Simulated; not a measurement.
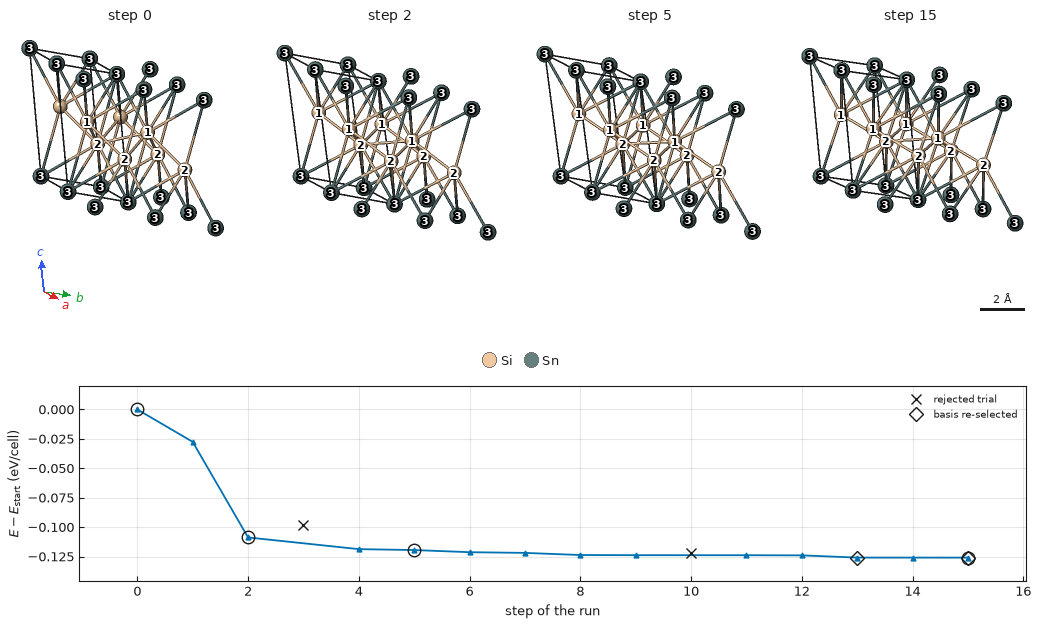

Frames of a relaxation of crystalline Si2Sn (a generated structure, set up in C2/m), marked on the history of the run. A ball-and-stick model of the cell of the calculation, repeated 2 × 2 × 1 with one cell outlined, seen slightly off an axis.

All numbers below come from an electronic-structure code, DFT PBE, scalar-relativistic, plane waves, PAW.

Input
```yaml
crystal:
  lattice:
    - [2.1803718936, -2.4145339422, 0.0]
    - [2.1803718936, 2.4145339422, 0.0]
    - [-2.0440275829, 0.0, 5.5196659531]
  atoms:
    - { symbol: Si, position: [0.299941262, 0.299941262, 0.6057514947] }
    - { symbol: Si, position: [0.700058738, 0.700058738, 0.3942485053] }
    - { symbol: Sn, position: [0.0, 0.0, 0.0] }
basis:
  ecutwfc: 420
kpoints:
  mp_grid: { grid: [14, 14, 8] }
hamiltonian:
  xc: pbe
scf:
  occupations: { method: gaussian, width: 0.1 }
output:
  forces: true
  stress: true
  eigenvalues: true
relax:
  adjacent_minimum: "off"
  f_tol: 0.01
  max_steps: 80
  cell: { stress_tol: 0.05 }
```

Command:
```bash
dft run input.yaml --threads 1 --pin off --max-ram 2560MiB --backend cpu --events-out ev --progress --plain --runs-dir out
```

### What happens along the run?

The largest moves relative to the cell, 0.21 Å, are those of Si1 and Si2. Si1 goes along [−2 −2 −3]. Sn stays in place. Cell: a = b 3.253 → 3.388 Å (+4.2 %), c 5.886 → 5.518 Å (−6.2 %), α 103.5° → 102.5°, β 103.5° → 102.5°, γ 95.8° → 90.0°. Volume +3.8 %. Near-neighbour distances that change, for instance: Si1–Sn3 3.128 → 3.561 Å, Si1–Sn3 (another image) 3.344 → 3.005 Å, Si1–Si2 2.682 → 2.500 Å, Si1–Sn3 (another image) 3.251 → 3.320 Å. Among the angles between lasting bonds that change: Si1–Si2–Si1 123.7° → 146.8°, Si1–Si2–Si1 128.4° → 146.9°, Si1–Si2–Sn3 162.4° → 148.7°. The space group stays C2/m (No. 12). The energy falls by 0.126 eV per cell of the calculation in 11 accepted moves (15 points after the start). Largest force component: 0.12 eV/Å at the start, 0.0019 eV/Å at the end. The pressure goes from 0.78 to 0.01 GPa. The line search rejected the trial steps at points 3, 10 of the run, counted from 0. The SCF was repeated twice at an unchanged geometry on a basis and grid sized afresh for the cell, which shifted the energy by 1.9 meV per cell of the calculation at most. Energy changes below include the shifts from bases selected anew. From step 0 to 2: Si atoms move most (0.12 Å), energy −0.109 eV per cell of the calculation. From step 2 to 5: Si atoms move most (0.05 Å), volume +2.3 %, energy −10.7 meV per cell of the calculation. From step 5 to 15: Si atoms move most (0.05 Å), volume +1.5 %, energy −6.4 meV per cell of the calculation.

```json
{"step": "0", "E − E(0), meV/atom": "0.00", "largest force component, eV/Å": "0.1157", "pressure, GPa": "0.78", "volume, Å³/atom": "19.372", "note": ""}
{"step": "1", "E − E(0), meV/atom": "-9.17", "largest force component, eV/Å": "0.1432", "pressure, GPa": "-0.42", "volume, Å³/atom": "19.667", "note": ""}
{"step": "2", "E − E(0), meV/atom": "-36.26", "largest force component, eV/Å": "0.0383", "pressure, GPa": "1.10", "volume, Å³/atom": "19.375", "note": ""}
{"step": "3", "E − E(0), meV/atom": "-32.60", "largest force component, eV/Å": "0.1149", "pressure, GPa": "0.82", "volume, Å³/atom": "19.661", "note": "rejected"}
{"step": "4", "E − E(0), meV/atom": "-39.56", "largest force component, eV/Å": "0.0281", "pressure, GPa": "-0.36", "volume, Å³/atom": "19.914", "note": ""}
{"step": "5", "E − E(0), meV/atom": "-39.82", "largest force component, eV/Å": "0.0039", "pressure, GPa": "0.07", "volume, Å³/atom": "19.812", "note": ""}
{"step": "6", "E − E(0), meV/atom": "-40.43", "largest force component, eV/Å": "0.0054", "pressure, GPa": "0.05", "volume, Å³/atom": "19.842", "note": ""}
{"step": "7", "E − E(0), meV/atom": "-40.63", "largest force component, eV/Å": "0.0419", "pressure, GPa": "0.79", "volume, Å³/atom": "19.753", "note": ""}
{"step": "8", "E − E(0), meV/atom": "-41.23", "largest force component, eV/Å": "0.0073", "pressure, GPa": "0.06", "volume, Å³/atom": "19.989", "note": ""}
{"step": "9", "E − E(0), meV/atom": "-41.28", "largest force component, eV/Å": "0.0032", "pressure, GPa": "-0.01", "volume, Å³/atom": "20.045", "note": ""}
{"step": "10", "E − E(0), meV/atom": "-40.73", "largest force component, eV/Å": "0.0068", "pressure, GPa": "-0.18", "volume, Å³/atom": "20.237", "note": "rejected"}
{"step": "11", "E − E(0), meV/atom": "-41.29", "largest force component, eV/Å": "0.0021", "pressure, GPa": "-0.01", "volume, Å³/atom": "20.067", "note": ""}
{"step": "12", "E − E(0), meV/atom": "-41.33", "largest force component, eV/Å": "0.0023", "pressure, GPa": "0.00", "volume, Å³/atom": "20.083", "note": ""}
{"step": "13", "E − E(0), meV/atom": "-41.96", "largest force component, eV/Å": "0.0044", "pressure, GPa": "0.03", "volume, Å³/atom": "20.083", "note": "same geometry, new basis"}
{"step": "14", "E − E(0), meV/atom": "-41.96", "largest force component, eV/Å": "0.0019", "pressure, GPa": "0.01", "volume, Å³/atom": "20.107", "note": ""}
{"step": "15", "E − E(0), meV/atom": "-41.97", "largest force component, eV/Å": "0.0019", "pressure, GPa": "0.01", "volume, Å³/atom": "20.107", "note": "same geometry, new basis"}
```

Cost: the PBE cell relaxation behind this (3 atoms in its input) took 6.3 min of wall time on one thread of Arm Neoverse V1, with a peak memory of 0.62 GiB. The host was shared with other jobs. The program was a development build.
